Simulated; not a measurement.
Consider 1 ML Mn on Rh(111), fcc site, 1 substrate layers, relaxed.

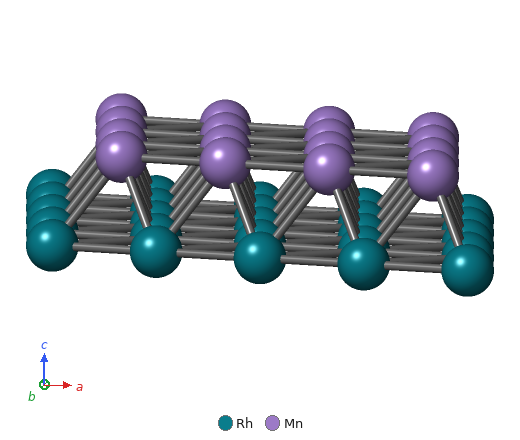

The structure (rhodium blue, manganese light purple). 4×2×1 cells are drawn. Some periodic images of atoms are drawn too.

The cell holds 4 atoms: 2 Rh and 2 Mn. Its edges and angles: a = 2.684 Å, b = 5.368 Å, c = 16.103 Å, α = 90.0°, β = 90.0°, γ = 120.0°. Relaxed from a cell built as: pseudomorphic film on a typed substrate lattice, hard-sphere layer spacings, unrelaxed, 14 A of vacuum. Vacuum lies along c.

```xyz
4
Lattice="2.6840 0.0000 0.0000 -2.6840 4.6488 0.0000 0.0000 0.0000 16.1027" Properties=species:S:1:pos:R:3
Rh    0.0000    0.0000    7.0553
Rh   -1.3420    2.3244    7.0553
Mn    1.3420    0.7748    9.0473
Mn    0.0000    3.0992    9.0473
```

Computed with an electronic-structure code: PBEsol; plane-wave spin-polarised DFT, collinear, PAW, self-consistent single point; PAW set soft_1. Run with cutoff 420 eV, 14×7×1 k-mesh, Fermi-Dirac occupations, smearing width 0.15 eV, search for lower states off, initial order antiferro q=(0,1/2,0) +-, supercell matrix ([1, 0, 0], [0, 2, 0], [0, 0, 1]), start orbitals atoms, PAW set soft 1, starting moments 0 0 3.5 -3.5 μB. Functional: PBEsol. The program's own search for lower states was off in the run that this rests on.

What does the calculation give for the site moment?

Opposed moments of equal size cancel, so the cell has no net moment. Symmetry leaves 2 kinds of site among the 4 atoms, and equivalent atoms carry values of equal size. Of the site moment by atom, the largest in size is 3.26 μB, on Mn3.

Site moment by atom:

| atom | site moment (μB) |
| --- | --- |
| Rh1 | 0.04 |
| Rh2 | -0.04 |
| Mn3 | 3.26 |
| Mn4 | -3.26 |

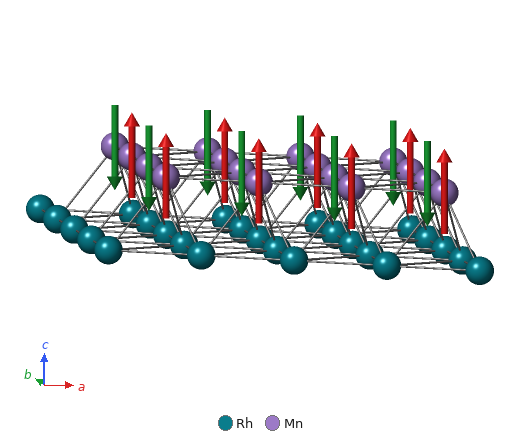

Site moment as arrows, the longest 3.26 μB. Up and down stand for the sign. Arrows give size and sign along the axis of quantisation, drawn up and down the page. The two directions have two colours. 4×2×1 cells are drawn.

[Logs and program files are shortened in this print: banners, set-up blocks, solver, clock and traceback lines can be left out without a mark of their own.]

The run (SCF, PBEsol, spin-polarised, MnRh, 4 atoms, k-mesh 14×7×1, cutoff 420 eV) took 7.8 s on 4 threads of Arm Neoverse V1, shared host.

[Logs are printed without paths, hosts, clocks, repeated set-up lines and the standing remarks that a program may print on its own settings, such as how far it seeks lower states.]

[Hosts, paths, dates, database ids (printed as entryN), source tags and the programs' standing remarks are cut or masked in the printed files.]

[Where a cell is said to come from a database of computed structures, the database is the Materials Project.]
